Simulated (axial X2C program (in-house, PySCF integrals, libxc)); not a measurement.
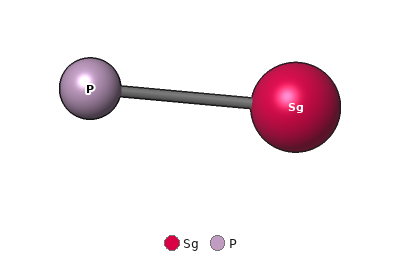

The molecule at the reference distance of 2.199 Å.

# Relativistic diatomic calculation for SgP⁻

System: SgP⁻, single determinant with M_S = 1 and |Λ| = 0.
Method: PBE0, spin-free X2C-1e, Sg dyall-acv3z, P dyall-av3z (cores contracted) (axial X2C program (in-house, PySCF integrals, libxc)).

**Input**
```
{"zs": [106, 15], "q": -1, "bas": ["dyall-acv3z", "dyall-av3z"], "levels": ["PBE0", "HF", "BLYP"], "cc": true, "r0": 2.3, "thr": -1.0, "nmax": 90, "npts": 10, "nst": 2, "ntry": 6}
```

The line is the task of a batch: nuclear charges, charge, bases, the levels to run, a first guess of the distance and further settings. This report covers PBE0 without spin-orbit coupling. The log is that of the reference distance 2.199 Å.

The run was one of a batch that the task file lists, launched with:
```bash
python <driver script> task.json out
```

**Log**
```
spin-free X2C-1e  PBE0
basis functions 293  fitting functions 1325  grid points 5078
iter        total energy     max residual
   1     -40873.557974764     3.61e+01
   2     -40874.998707728     1.81e+01
   3     -40875.446004471     3.22e+00
   4     -40875.498740167     1.54e+00
   5     -40875.515552713     7.19e-01
   6     -40875.523833290     4.03e-01
   7     -40875.527168414     1.85e-01
   8     -40875.527342675     1.45e-01
   9     -40875.527386759     1.75e-02
  10     -40875.527393473     1.07e-02
  11     -40875.527395516     4.69e-03
  12     -40875.527396360     1.63e-03
  13     -40875.527396782     1.99e-03
  14     -40875.527396936     1.33e-03
  15     -40875.527396985     8.16e-04
  16     -40875.527397003     7.63e-04
  17     -40875.527397009     2.93e-04
  18     -40875.527397010     7.45e-05
  19     -40875.527397011     3.32e-05
  20     -40875.527397011     1.62e-05
converged
one-electron -55967.05156906  Coulomb 15372.94632198  exact exchange -162.85285996  xc functional -501.19401273  nuclear repulsion 382.62472277
```

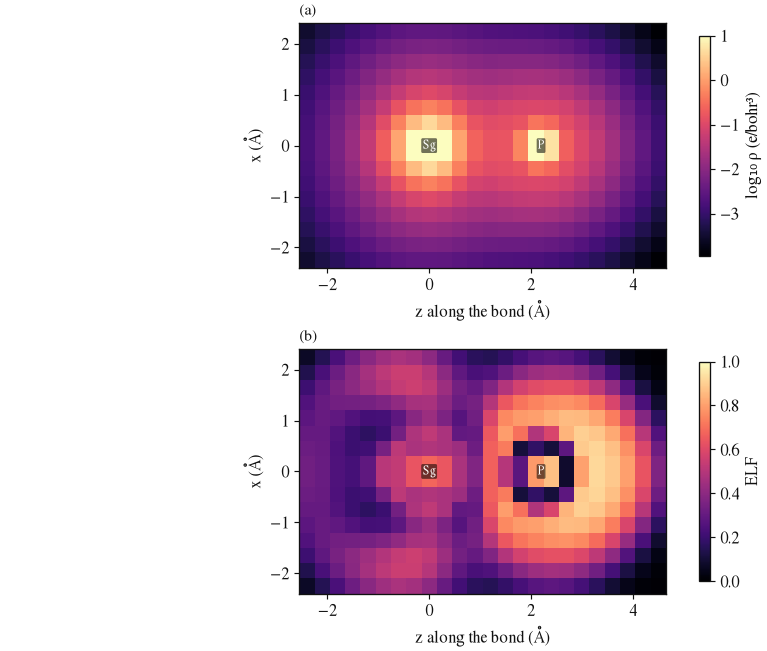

(a) electron density on a logarithmic scale; (b) electron localisation function, in a plane that holds the axis, at 2.20 Å, on points 0.3 Å apart (one half computed, the other mirrored); the structure near the nuclei is finer than these points.

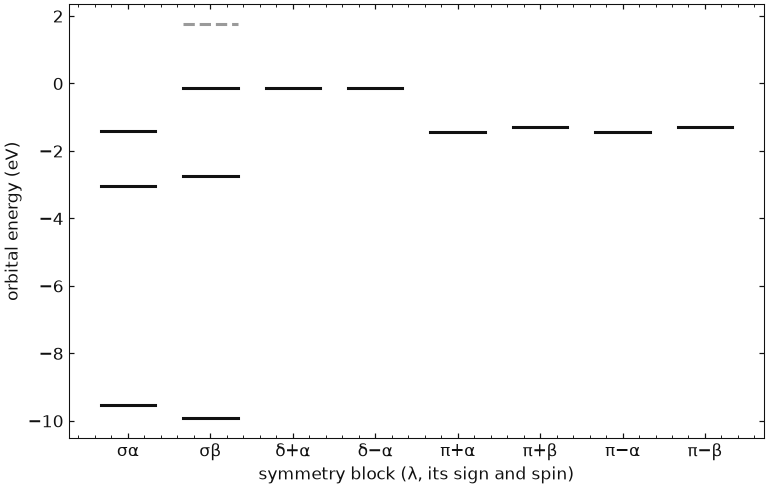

Orbital energies near the frontier at 2.20 Å, filled (solid) and empty (dashed); a label such as π−α means λ = −1 and α spin. The highest filled orbital (δ+α; 96 % Sg d, 2 % P f) lies at −0.13 eV, the lowest empty one (σβ; 93 % Sg p, 3 % Sg s) at 1.76 eV.

**What the run reported**

- outcome: not converged in a step after the SCF shown
- largest ⟨S²⟩ along the curve: 2.22
- hardware: 1 thread of Arm Neoverse V1, 24 GiB of memory available, shared host
- wall time: 2.7 s
- peak memory: 0.84 GiB

**What went wrong**

The SCF whose log is shown converged, but a later step did not. The run therefore gave no full result.
